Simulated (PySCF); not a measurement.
# C₅H₇BCl (SMILES B[C@H]1[C](Cl)C12CC2) (doublet): what the fields show

```yaml
atoms:
  - { symbol: B, position_ang: [1.9962, 0.5516, -0.6878] }
  - { symbol: C, position_ang: [1.0256, -0.5957, -0.3531] }
  - { symbol: C, position_ang: [0.6336, -0.8592, 1.0790] }
  - { symbol: Cl, position_ang: [1.3173, -0.2849, 2.5150] }
  - { symbol: C, position_ang: [-0.3698, -0.3138, 0.2392] }
  - { symbol: C, position_ang: [-1.3536, 0.8044, 0.2060] }
  - { symbol: C, position_ang: [-1.7558, -0.5860, -0.2148] }
  - { symbol: H, position_ang: [2.8286, 0.4058, -1.4947] }
  - { symbol: H, position_ang: [1.8931, 1.5665, -0.1148] }
  - { symbol: H, position_ang: [1.0534, -1.4987, -0.9588] }
  - { symbol: H, position_ang: [-1.2298, 1.5564, -0.5593] }
  - { symbol: H, position_ang: [-1.7219, 1.1872, 1.1461] }
  - { symbol: H, position_ang: [-2.3981, -1.1561, 0.4410] }
  - { symbol: H, position_ang: [-1.9194, -0.7777, -1.2650] }
```

Geometry: GFN2-xTB.

The calculation used PySCF 2.14.0, density-fitted response routines, UKS B3LYP, pcH-1 on B C Cl H, non-relativistic, mean-field spin-orbit, GIAO.

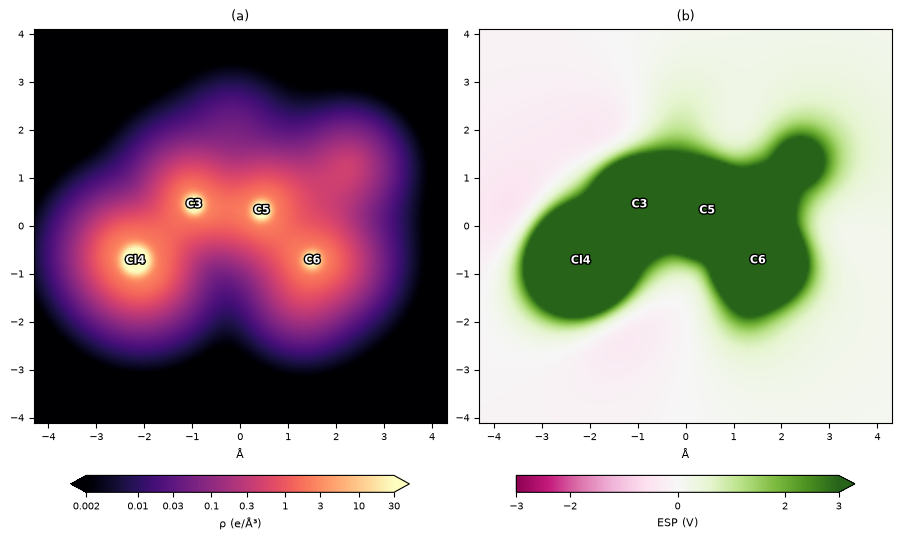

Figure 1. (a) electron density; (b) electrostatic potential on the plane of atoms Cl4, C3 and C5.

**What do the fields say about this system?**

- The plane passes through C and Cl nuclei.
- C–C (1.42 Å): the density is about 1.9 e/Å³ at the midpoint.
- C–Cl (1.69 Å): the density is about 1.5 e/Å³ at the midpoint.
- C–C (1.49 Å): ρ at the midpoint is about 1.6 e/Å³.
- In this plane, outside the dense part of the molecule, the potential is most negative (−0.5 V) near Cl4.

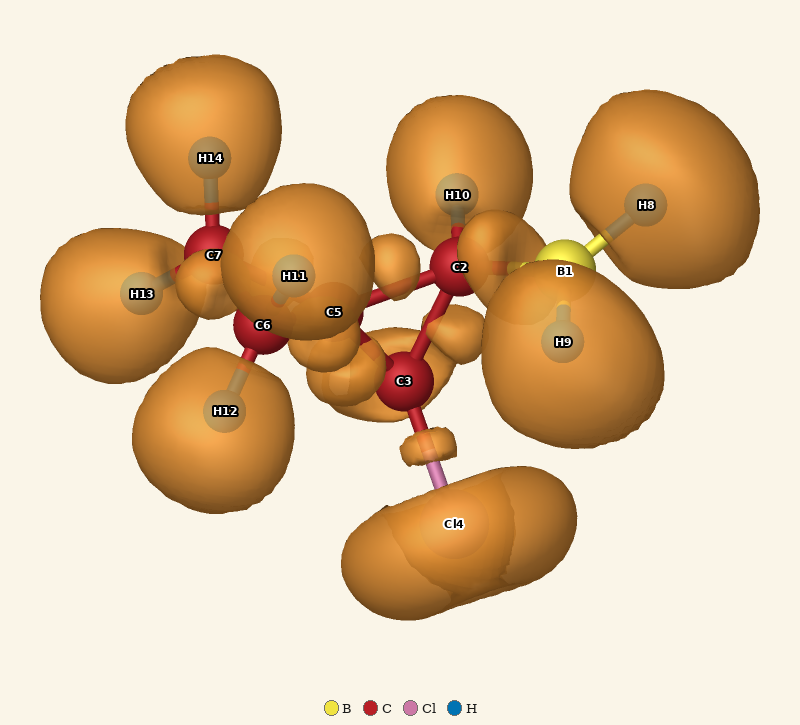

Figure 2. Isosurface of the electron localisation function at 0.8 (orange), seen across its widest extent. Core shells and regions of very low density are left out.

**What do the ELF domains correspond to?**

The ELF exceeds this value in one region between bonded B–C atoms (shared pairs), four regions between bonded C–C atoms (shared pairs), one region between bonded C–Cl atoms (shared pairs), seven regions around hydrogen nuclei, one region on C in which the atom's valence shell and bonds are merged and one ring or bowl of non-bonding electrons around Cl.


C–C (1.42 Å): the ELF peaks at about 0.90 between the atoms (a covalent bond). C–B (1.54 Å): the ELF peaks at about 0.95 between the atoms (a shared electron pair).

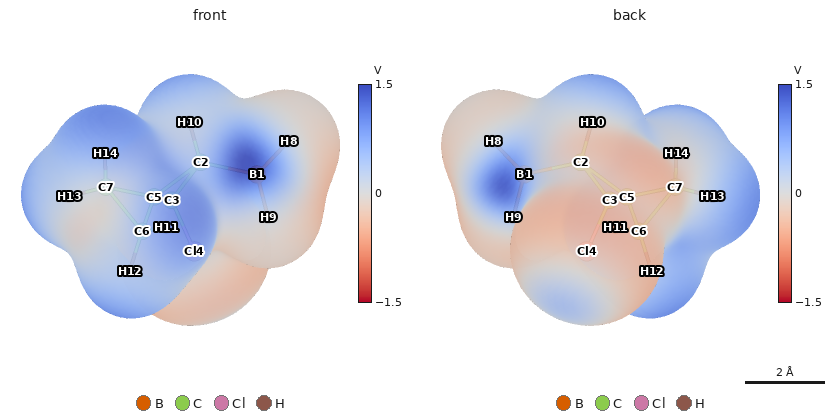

Figure 3. The electrostatic potential painted on the density surface at 0.002 e/bohr³, seen from the front and from behind; the colour scale runs from red (negative) to blue (positive).

**Which sites attract a positive test charge, and which a negative one?**

A positive charge is drawn to the negative regions and a negative charge to the positive ones. The most negative region (about −0.5 V) lies over C3 and Cl4, the most positive (about +1.4 V) over B1. Cl4 shows a σ-hole: about +0.5 V at the tip opposite its bond, against about −0.4 V on its flanks.

Timing: the PySCF run behind this (14 atoms in its input) took 53 s on one thread of Arm Neoverse V2, with a peak memory of 0.97 GiB. The host was shared, so the time is rough.
